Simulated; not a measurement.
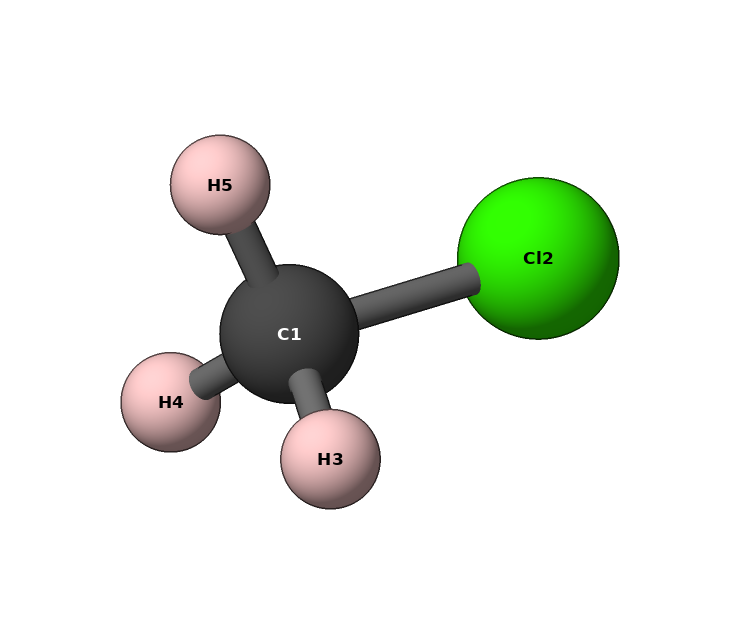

The questions are on Mulliken charges. The geometry was computed by an optimisation with PBE0-D4/def2-TZVP. No frequency run is at hand to confirm it as a minimum. Properties computed with RKS PBE0-D4/def2-TZVP.

List the Mulliken charges.

```json
{"atom": "C1", "value (e)": "−0.29"}
{"atom": "Cl2", "value (e)": "−0.15"}
{"atom": "H3", "value (e)": "0.15"}
{"atom": "H4", "value (e)": "0.15"}
{"atom": "H5", "value (e)": "0.15"}
```

Mulliken values depend strongly on the basis set and can even reverse the polarity of a bond.

The PBE0-D4/def2-TZVP relaxation behind this (5 atoms in its input) took 2.3 s of wall time on 4 threads of Arm Neoverse V1. The host was shared with other jobs. The program was a development build.
